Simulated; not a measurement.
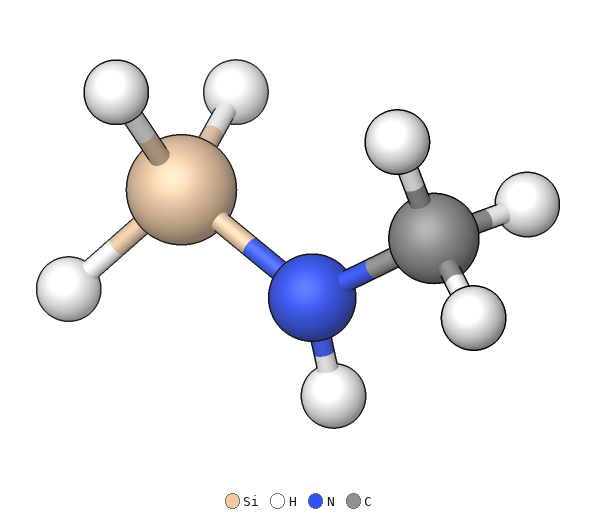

Computed geometry: PBE0-D4/def2-TZVP optimisation. Properties computed with RKS PBE0-D4/def2-TZVP.

**What is the harmonic zero-point energy?**

207.4 kJ/mol.

**What is the dipole moment?**

1.28 D.

**Estimate the dispersion correction.**

−12.6 kJ/mol.

Timing: a run of the PBE0-D4/def2-TZVP vibrational analysis behind this (10 atoms in its input) took 55 s on 4 threads of Arm Neoverse V1. The host was shared with other jobs. The program was a development build.
